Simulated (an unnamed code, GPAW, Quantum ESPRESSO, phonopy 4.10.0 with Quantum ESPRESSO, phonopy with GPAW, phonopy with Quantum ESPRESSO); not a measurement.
# Li3HO (Pm-3m): converging finite-displacement phonons

Wanted: convergence of finite-displacement phonons of Li3HO (Pm-3m).

Main program and level: Quantum ESPRESSO 7.5; DFT PBE, scalar-relativistic, plane waves, JTH PAW pseudopotentials (first level).

The structure was built from a prototype and need not be the compound's stable phase.

### Step 1. The structure

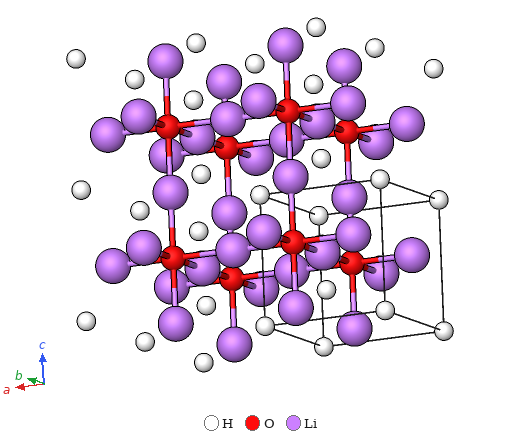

The cell as given, from a free direction (hydrogen white, oxygen red, lithium purple). 2×2×2 cells are drawn. Some periodic images of atoms are drawn too.

### Step 2. A probe with smearing

A cheap run with smearing and empty bands tells whether the crystal has a gap, which sets the smearing width and the k meshes later on.

This step: DFT PBE, scalar-relativistic, plane waves, PAW; PAW set soft_1 (unnamed code).

Input file input.yaml:

```yaml
crystal:
  lattice:
    - [4.104, 0.0, 0.0]
    - [0.0, 4.104, 0.0]
    - [0.0, 0.0, 4.104]
  atoms:
    - { symbol: H, position: [0.0, 0.0, 0.0] }
    - { symbol: O, position: [0.5, 0.5, 0.5] }
    - { symbol: Li, position: [0.5, 0.5, 0.0] }
    - { symbol: Li, position: [0.5, 0.0, 0.5] }
    - { symbol: Li, position: [0.0, 0.5, 0.5] }
kpoints:
  mp_grid: { grid: [4, 4, 4] }
hamiltonian:
  xc: pbe
  pseudopotentials: { kind: paw, paw: { folder: soft_1 } }
scf:
  occupations: { method: gaussian, width: 0.1 }
output:
  forces: true
  stress: true
  eigenvalues: true
```

Started as:

```sh
$ dft run input.yaml --threads 2 --pin off --max-ram 5120MiB --backend cpu --events-out ev --progress --plain --runs-dir out
```

Numbers of over 12 decimals in the logs are rounded to 6 here.

The program printed:

```text
Engine: dft, x86_64-unknown-linux-gnu
Pseudopotentials: kind: paw
Pseudopotential: H, paw, valence charge 1, recommended cutoff 420 eV (normal), soft_1/H.paw
Pseudopotential: O, paw, valence charge 6, recommended cutoff 420 eV (normal), soft_1/O.paw
Pseudopotential: Li, paw, valence charge 3, recommended cutoff 420 eV (normal), soft_1/Li.paw
Functional definition: PBE
  parameter kappa = 0.804
  parameter beta = 0.066725
  exchange = pbe_x(kappa = kappa, mu = beta*pi^2/3)
  correlation = pbe_c(beta = beta)
Crystal: 5 atoms, lattice volume = 69.123 Å³
Basis set: ecut = 420 eV, 1357 PW (Γ), exchange–correlation on 60×60×60 points (8 copies of the dense FFT grid, shifted against one another)
Bands: 13, of which v1, the nominal top of the filled ones, is band 8 counted from 1 (7 counted from 0)
Symmetry: 48 space group operations
Space group: Pm-3m (ITA 221), of the structure as read, at distance tolerance 4.1e-5 Å
[...]
--- Forces (eV/Å), atoms counted from 1 ---
  atom   1  H     -0.00000000    -0.00000000    -0.00000000
  atom   2  O      0.00000000    -0.00000000    -0.00000000
  atom   3  Li     0.00000000     0.00000000    -0.00000000
  atom   4  Li     0.00000000    -0.00000000    -0.00000000
  atom   5  Li     0.00000000    -0.00000000     0.00000000
  max |Σ_I F_I| component: 1.65e-29 eV/Å
--- Stress (GPa, compression-positive) ---
       -8.576642      -0.000000       0.000000
       -0.000000      -8.576642      -0.000000
        0.000000      -0.000000      -8.576642
  P = ⅓ Tr σ = -8.5766 GPa (-85.766 kbar)
--- Band table (eV; the first three rows and the last of 10) ---
  k-point 0: bands = [... 4 lower, -2.0210, -1.8881, -1.8881, -1.8881, 6.0762, 7.1235, 7.1235, 7.1235, ... 1 higher]
  k-point 1: bands = [... 4 lower, -2.5882, -1.8174, -1.8174, -0.8943, 4.3695, 6.9582, 7.1891, 7.1891, ... 1 higher]
  k-point 2: bands = [... 4 lower, -2.7752, -1.7439, -1.7439, -0.1117, 3.0690, 7.2438, 7.2450, 7.2450, ... 1 higher]
  k-point 9: bands = [... 4 lower, -1.4732, -1.4732, -1.4732, -0.2281, 3.1458, 3.1458, 3.1458, 9.0804, ... 1 higher]
[key lines of the parts left out:]
SCF converged after 7 iterations
Free energy (F): -1200.116360 eV
Fermi energy:    1.478648 eV
```

It took 1.5 s on 2 threads of Intel Xeon at 2.50GHz (Skylake/Cascade Lake), shared host; peak memory 0.3 GiB; 2 s of CPU time.

Worked out from the results:

- pressure: -8.577 GPa
- gap on the k-mesh: 3.181 eV
- volume per atom: 13.82 Å³

A gap of 3.2 eV opens on this mesh, so the crystal is taken as an insulator; the start stands at -8.6 GPa.

### Step 3. Relaxing the cell, Quantum ESPRESSO PBE

A level has its own equilibrium cell, which is sought here; levels that aren't relaxed below take the first one's cell. Plane waves with JTH PAW potentials: the basis doesn't move with the atoms and converges with the cutoff.

This step: DFT PBE, scalar-relativistic, plane waves, JTH PAW pseudopotentials (Quantum ESPRESSO 7.5).

Input file relax.py:

```python
import os
import numpy as np
from ase.io import read, write
from ase.calculators.espresso import Espresso, EspressoProfile
from ase.constraints import FixSymmetry
from ase.optimize import BFGS
from ase.filters import FrechetCellFilter

def calculator(label):
    return Espresso(profile=EspressoProfile(command='mpirun -n 2 pw.x -nk 2', pseudo_dir=os.path.abspath('pseudo')), directory=label,
                    pseudopotentials={'H': 'H.upf', 'O': 'O.upf', 'Li': 'Li.upf'}, kpts=(6, 6, 6),
                    input_data=dict(ecutwfc=68.0, ecutrho=340.0, occupations='smearing', smearing='gaussian', degauss=0.002, conv_thr=1e-10,
                                    mixing_beta=0.7, electron_maxstep=200, tprnfor=True, tstress=True))

atoms = read('POSCAR')
atoms.set_constraint(FixSymmetry(atoms, symprec=1e-3))
atoms.calc = calculator('relax')
opt = BFGS(FrechetCellFilter(atoms), trajectory='relax.traj')
if not opt.run(fmax=0.002, steps=80):
    raise RuntimeError('relaxation not converged')
print('cell', atoms.cell.cellpar().round(4), 'volume per atom', round(atoms.get_volume() / len(atoms), 4))
```

Input file POSCAR:

```
H  O  Li
 1.0000000000000000
     4.1040000000000001    0.0000000000000000    0.0000000000000000
     0.0000000000000000    4.1040000000000001    0.0000000000000000
     0.0000000000000000    0.0000000000000000    4.1040000000000001
 H   O   Li 
   1   1   3
Direct
  0.0000000000000000  0.0000000000000000  0.0000000000000000
  0.5000000000000000  0.5000000000000000  0.5000000000000000
  0.5000000000000000  0.5000000000000000  0.0000000000000000
  0.5000000000000000  0.0000000000000000  0.5000000000000000
  0.0000000000000000  0.5000000000000000  0.5000000000000000
```

Started as:

```sh
$ python relax.py
```

The program printed:

```text
[clock times left out]
Step          Energy          fmax
BFGS:    0    -1200.091356        0.730199
BFGS:    1    -1200.113920        0.718137
BFGS:    2    -1200.465510        0.451866
BFGS:    3    -1200.636198        0.113027
BFGS:    4    -1200.645014        0.018304
BFGS:    5    -1200.645356        0.000575
cell [ 3.7374  3.7374  3.7374 90.     90.     90.    ] volume per atom 10.441
```

Step by step:

| step | energy less that of the first step (eV) | volume (Å³) |
| --- | --- | --- |
| 1 | 0.0000 | 69.12 |
| 2 | -0.0226 | 68.69 |
| 3 | -0.3742 | 60.92 |
| 4 | -0.5448 | 54.03 |
| 5 | -0.5537 | 51.91 |
| 6 | -0.5540 | 52.20 |

| conventional cell, symmetrised | before | after | change |
| --- | --- | --- | --- |
| a (Å) | 4.104 | 3.737 | -8.9 % |
| b (Å) | 4.104 | 3.737 | -8.9 % |
| c (Å) | 4.104 | 3.737 | -8.9 % |
| volume (Å³/atom) | 13.82 | 10.44 | -24.5 % |

Final coordinates:

```
H O Li
1.0
     3.73741    0.00000    0.00000
     0.00000    3.73741    0.00000
     0.00000    0.00000    3.73741
H O Li
1 1 3
Direct
  0.00000 0.00000 0.00000
  0.50000 0.50000 0.50000
  0.50000 0.50000 0.00000
  0.50000 0.00000 0.50000
  0.00000 0.50000 0.50000
```

Numbers from this step:

```yaml
volume_per_atom: 10.44 Å³
```

The cutoff is raised for this step, since the stress converges more slowly than the forces and a low one would shrink the cell.

### Step 4. Forces on displaced atoms, Quantum ESPRESSO PBE (own cell)

At the zone centre all cells move alike, so single atoms of the unit cell are moved, by 0.02 Å along the few directions that symmetry leaves unlike. A plane-wave run of another program serves as the yardstick of the series.

Input file forces.py:

```python
import os
import numpy as np
from ase.io import read, write
from ase.calculators.espresso import Espresso, EspressoProfile
from glob import glob

def calculator(label):
    return Espresso(profile=EspressoProfile(command='mpirun -n 2 pw.x -nk 2', pseudo_dir=os.path.abspath('pseudo')), directory=label,
                    pseudopotentials={'H': 'H.upf', 'O': 'O.upf', 'Li': 'Li.upf'}, kpts=(6, 6, 6),
                    input_data=dict(ecutwfc=50.0, ecutrho=250.0, occupations='smearing', smearing='gaussian', degauss=0.002, conv_thr=1e-10,
                                    mixing_beta=0.7, electron_maxstep=200, tprnfor=True, tstress=False))

forces = []
for name in sorted(glob('POSCAR-*')):
    atoms = read(name, format='vasp')
    atoms.calc = calculator(name.replace('POSCAR', 'disp'))
    forces.append(atoms.get_forces())
    print(name, 'energy', round(atoms.get_potential_energy(), 6), 'eV  largest force', round(float(abs(forces[-1]).max()), 5), 'eV/A', flush=True)
np.save('forces.npy', np.array(forces))
```

Input file POSCAR:

```
H  O  Li
 1.0000000000000000
     3.7374089000000019    0.0000000000000000    0.0000000000000000
     0.0000000000000000    3.7374089000000019    0.0000000000000000
     0.0000000000000000    0.0000000000000000    3.7374089000000019
 H   O   Li 
   1   1   3
Direct
  0.0000000000000000  0.0000000000000000  0.0000000000000000
  0.5000000000000000  0.5000000000000000  0.5000000000000000
  0.5000000000000000  0.5000000000000000  0.0000000000000000
  0.5000000000000000  0.0000000000000000  0.5000000000000000
  0.0000000000000000  0.5000000000000000  0.5000000000000000
```

Input file displace.py:

```python
import phonopy
from phonopy.interface.calculator import read_crystal_structure, write_supercells_with_displacements

cell, info = read_crystal_structure('POSCAR', interface_mode='vasp')
ph = phonopy.Phonopy(cell, supercell_matrix=[1, 1, 1], primitive_matrix='P')
ph.generate_displacements(distance=0.02)
write_supercells_with_displacements('vasp', ph.supercell, ph.supercells_with_displacements)
ph.save('phonopy_disp.yaml')
print(len(ph.supercells_with_displacements), 'displaced supercells of', len(ph.supercell), 'atoms')
```

Started as:

```sh
$ python displace.py
$ python forces.py
```

The program printed:

```text
POSCAR-001 energy -1200.608261 eV  largest force 0.03459 eV/A
POSCAR-002 energy -1200.606425 eV  largest force 0.19261 eV/A
POSCAR-003 energy -1200.607411 eV  largest force 0.12277 eV/A
```

The largest force components lie between 0.035 and 0.19 eV/Å. The forces are taken at 50 Ry, well under the cutoff of the relaxation, so they carry a larger basis error.

### Step 5. From forces to phonons, Quantum ESPRESSO PBE (own cell)

Forces over shifts give the constants, symmetry fills in the rest, and the drift of the forces is removed so that the acoustic modes vanish at Γ.

Input file phonons.py:

```python
import numpy as np
import phonopy

ph = phonopy.load('phonopy_disp.yaml', produce_fc=False, is_nac=False)
f = np.load('forces.npy')
ph.forces = f - f.mean(axis=1, keepdims=True)
ph.produce_force_constants()
ph.symmetrize_force_constants()
ph.run_qpoints([[0, 0, 0]])
print('THz', np.round(ph.qpoints.frequencies[0], 3))
ph.set_irreps([0, 0, 0], degeneracy_tolerance=0.05)
ph.show_irreps()
```

Started as:

```sh
$ python phonons.py
```

The program printed:

```text
THz [-8.581 -8.581 -8.581 -0.    -0.    -0.     4.479  4.479  4.479 15.127
 15.127 15.127 20.2   20.2   20.2  ]

-------------------------------
  Irreducible representations
-------------------------------
q-point: [0. 0. 0.]
Point group: m-3m
Point group at q-point: m-3m

Original rotation matrices:

     1         2         3         4         5         6
 --------  --------  --------  --------  --------  --------
  1  0  0  -1  0  0   0 -1  0   0  1  0  -1  0  0   1  0  0
  0  1  0   0 -1  0   1  0  0  -1  0  0   0 -1  0   0  1  0
  0  0  1   0  0 -1   0  0  1   0  0 -1   0  0  1   0  0 -1

     7         8         9        10        11        12
 --------  --------  --------  --------  --------  --------
  0  1  0   0 -1  0   1  0  0  -1  0  0   0 -1  0   0  1  0
 -1  0  0   1  0  0   0 -1  0   0  1  0  -1  0  0   1  0  0
  0  0  1   0  0 -1   0  0 -1   0  0  1   0  0 -1   0  0  1

    13        14        15        16        17        18
 --------  --------  --------  --------  --------  --------
 -1  0  0   1  0  0   0  1  0   0 -1  0   0  0  1   0  0 -1
  0  1  0   0 -1  0   1  0  0  -1  0  0   1  0  0  -1  0  0
  0  0 -1   0  0  1   0  0 -1   0  0  1   0  1  0   0 -1  0

    19        20        21        22        23        24
 --------  --------  --------  --------  --------  --------
  0  0  1   0  0 -1   0  0  1   0  0 -1   0  0  1   0  0 -1
  0 -1  0   0  1  0  -1  0  0   1  0  0   0  1  0   0 -1  0
  1  0  0  -1  0  0   0 -1  0   0  1  0  -1  0  0   1  0  0

    25        26        27        28        29        30
 --------  --------  --------  --------  --------  --------
  0  0 -1   0  0  1   0  0 -1   0  0  1   0  0 -1   0  0  1
  1  0  0  -1  0  0   0 -1  0   0  1  0  -1  0  0   1  0  0
  0 -1  0   0  1  0  -1  0  0   1  0  0   0  1  0   0 -1  0

    31        32        33        34        35        36
 --------  --------  --------  --------  --------  --------
  0  0 -1   0  0  1   0  1  0   0 -1  0   1  0  0  -1  0  0
[...]
37        38        39        40        41        42
 --------  --------  --------  --------  --------  --------
[...]
43        44        45        46        47        48
 --------  --------  --------  --------  --------  --------
[...]
Transformation matrix:

 1.000  0.000  0.000
 0.000  1.000  0.000
 0.000  0.000  1.000

Rotation matrices after transformation matrix:

     E         i        C4        S4       C4^2       sgh
 --------  --------  --------  --------  --------  --------
[...]
C4        S4       C4^2       sgh       C2        sgd
 --------  --------  --------  --------  --------  --------
[...]
C4^2       sgh       C2        sgd       C3        S6
 --------  --------  --------  --------  --------  --------
[...]
C2        sgd       C3        S6        C4        S4
 --------  --------  --------  --------  --------  --------
[...]
C3        S6        C2        sgd       C3        S6
 --------  --------  --------  --------  --------  --------
[...]
C4        S4        C3        S6        C4        S4
 --------  --------  --------  --------  --------  --------
[...]
0  1  0   0 -1  0   0  0  1   0  0 -1   0  0  1   0  0 -1
  1  0  0  -1  0  0   1  0  0  -1  0  0   0 -1  0   0  1  0

    C3        S6        C2        sgd       C3        S6
 --------  --------  --------  --------  --------  --------
  0 -1  0   0  1  0  -1  0  0   1  0  0   0 -1  0   0  1  0
  0  0  1   0  0 -1   0  0  1   0  0 -1   0  0 -1   0  0  1
 -1  0  0   1  0  0   0  1  0   0 -1  0   1  0  0  -1  0  0

    C2        sgd       C3        S6        C4        S4
 --------  --------  --------  --------  --------  --------
 -1  0  0   1  0  0   0  1  0   0 -1  0   1  0  0  -1  0  0
  0  0 -1   0  0  1   0  0 -1   0  0  1   0  0 -1   0  0  1
  0 -1  0   0  1  0  -1  0  0   1  0  0   0  1  0   0 -1  0

Character table:

  1 (  -8.581): T1u
    ( 3,   0.0) ( 3, 180.0) ( 1,   0.0) ( 1, 180.0) ( 1, 180.0) ( 1,   0.0)
    ( 1,   0.0) ( 1, 180.0) ( 1, 180.0) ( 1,   0.0) ( 1, 180.0) ( 1,   0.0)
    ( 1, 180.0) ( 1,   0.0) ( 1, 180.0) ( 1,   0.0) ( 0,   0.0) ( 0,   0.0)
    ( 1, 180.0) ( 1,   0.0) ( 0,   0.0) ( 0,   0.0) ( 1,   0.0) ( 1, 180.0)
    ( 0,   0.0) ( 0,   0.0) ( 1, 180.0) ( 1,   0.0) ( 0,   0.0) ( 0,   0.0)
    ( 1,   0.0) ( 1, 180.0) ( 0,   0.0) ( 0,   0.0) ( 1,   0.0) ( 1, 180.0)
    ( 0,   0.0) ( 0,   0.0) ( 1, 180.0) ( 1,   0.0) ( 0,   0.0) ( 0,   0.0)
    ( 1, 180.0) ( 1,   0.0) ( 0,   0.0) ( 0,   0.0) ( 1,   0.0) ( 1, 180.0)

  4 (  -0.000): T1u
    ( 3,   0.0) ( 3, 180.0) ( 1,   0.0) ( 1, 180.0) ( 1, 180.0) ( 1,   0.0)
    ( 1,   0.0) ( 1, 180.0) ( 1, 180.0) ( 1,   0.0) ( 1, 180.0) ( 1,   0.0)
    ( 1, 180.0) ( 1,   0.0) ( 1, 180.0) ( 1,   0.0) ( 0,   0.0) ( 0,   0.0)
    ( 1, 180.0) ( 1,   0.0) ( 0,   0.0) ( 0,   0.0) ( 1,   0.0) ( 1, 180.0)
    ( 0,   0.0) ( 0,   0.0) ( 1, 180.0) ( 1,   0.0) ( 0,   0.0) ( 0,   0.0)
    ( 1,   0.0) ( 1, 180.0) ( 0,   0.0) ( 0,   0.0) ( 1,   0.0) ( 1, 180.0)
    ( 0,   0.0) ( 0,   0.0) ( 1, 180.0) ( 1,   0.0) ( 0,   0.0) ( 0,   0.0)
    ( 1, 180.0) ( 1,   0.0) ( 0,   0.0) ( 0,   0.0) ( 1,   0.0) ( 1, 180.0)

  7 (   4.479): T2u
[...]
10 (  15.127): T1u
[...]
13 (  20.200): T1u
    ( 3,   0.0) ( 3, 180.0) ( 1,   0.0) ( 1, 180.0) ( 1, 180.0) ( 1,   0.0)
    ( 1,   0.0) ( 1, 180.0) ( 1, 180.0) ( 1,   0.0) ( 1, 180.0) ( 1,   0.0)
    ( 1, 180.0) ( 1,   0.0) ( 1, 180.0) ( 1,   0.0) ( 0,   0.0) ( 0,   0.0)
    ( 1, 180.0) ( 1,   0.0) ( 0,   0.0) ( 0,   0.0) ( 1,   0.0) ( 1, 180.0)
    ( 0,   0.0) ( 0,   0.0) ( 1, 180.0) ( 1,   0.0) ( 0,   0.0) ( 0,   0.0)
    ( 1,   0.0) ( 1, 180.0) ( 0,   0.0) ( 0,   0.0) ( 1,   0.0) ( 1, 180.0)
    ( 0,   0.0) ( 0,   0.0) ( 1, 180.0) ( 1,   0.0) ( 0,   0.0) ( 0,   0.0)
    ( 1, 180.0) ( 1,   0.0) ( 0,   0.0) ( 0,   0.0) ( 1,   0.0) ( 1, 180.0)
```

Numbers from this step:

| Quantity | Value |
| --- | --- |
| highest optical zone-centre mode (no LO-TO term) | 673.8 cm⁻¹ |
| lowest optical zone-centre mode | -286.2 cm⁻¹ |

No LO-TO term; unit eigenvectors of the mass-weighted matrix. The modes at Γ (shares of kinetic energy by element, %) (negative means imaginary):

| mode | frequency (cm⁻¹) | symmetry | H % | O % | Li % |
| --- | --- | --- | --- | --- | --- |
| 1 | -286.2 | T1u | 54 | 11 | 35 |
| 2 | -286.2 | T1u | 54 | 11 | 35 |
| 3 | -286.2 | T1u | 54 | 11 | 35 |
| 4 | 0.0 | T1u | 3 | 42 | 55 |
| 5 | 0.0 | T1u | 3 | 42 | 55 |
| 6 | 0.0 | T1u | 3 | 42 | 55 |
| 7 | 149.4 | T2u | 0 | 0 | 100 |
| 8 | 149.4 | T2u | 0 | 0 | 100 |
| 9 | 149.4 | T2u | 0 | 0 | 100 |
| 10 | 504.6 | T1u | 42 | 21 | 37 |
| 11 | 504.6 | T1u | 42 | 21 | 37 |
| 12 | 504.6 | T1u | 42 | 21 | 37 |
| 13 | 673.8 | T1u | 1 | 26 | 73 |
| 14 | 673.8 | T1u | 1 | 26 | 73 |
| 15 | 673.8 | T1u | 1 | 26 | 73 |

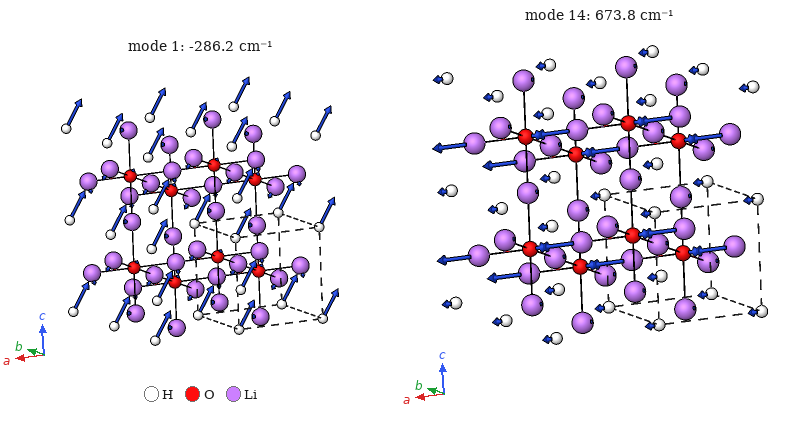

Displacement patterns of modes 1 and 14 at Γ; arrows are exaggerated. 2×2×2 cells are drawn. Some periodic images of atoms are drawn too.

The lowest optical mode at Γ is imaginary, 286i cm⁻¹.

### Step 6. Forces on displaced atoms, k mesh 8×8×8

Forces are sums over the zone, so the k mesh is scanned at a fixed cell. Plane waves don't move with the atoms and converge with the cutoff; the PAW setups add fixed atomic parts.

This step: DFT PBE, scalar-relativistic, plane waves, GPAW PAW setups (GPAW 26.7.0).

Input file forces.py:

```python
import os
import numpy as np
from ase.io import read, write
from gpaw import GPAW, PW, FermiDirac
from glob import glob
from ase.parallel import parprint, world

def calculator(label):
    return GPAW(mode=PW(650), xc='PBE', kpts={'size': (8, 8, 8), 'gamma': True}, occupations=FermiDirac(0.01),
                convergence={'forces': 1e-4, 'density': 1e-7}, maxiter=200, txt=label + '.txt')

forces = []
for name in sorted(glob('POSCAR-*')):
    atoms = read(name, format='vasp')
    atoms.calc = calculator(name.replace('POSCAR', 'disp'))
    forces.append(atoms.get_forces())
    parprint(name, 'energy', round(atoms.get_potential_energy(), 6), 'eV  largest force', round(float(abs(forces[-1]).max()), 5), 'eV/A', flush=True)
if world.rank == 0:
    np.save('forces.npy', np.array(forces))
```

POSCAR is that of step 4.

displace.py is that of step 4.

Started as:

```sh
$ python displace.py
$ mpirun -n 2 gpaw python forces.py
```

The program printed:

```text
POSCAR-001 energy -19.917509 eV  largest force 0.03447 eV/A
POSCAR-002 energy -19.915531 eV  largest force 0.20503 eV/A
POSCAR-003 energy -19.916435 eV  largest force 0.14939 eV/A
```

The largest force components lie between 0.034 and 0.21 eV/Å.

(Part 1 of 3 ends here.)

[Host names and launcher messages were left out of these logs when they were recorded.]

[Logs are printed without paths, hosts, clocks, repeated set-up lines and the standing remarks that a program may print on its own settings, such as how far it seeks lower states.]

[Hosts, paths, dates, database ids (printed as entryN), source tags and the programs' standing remarks are cut or masked in the printed files.]
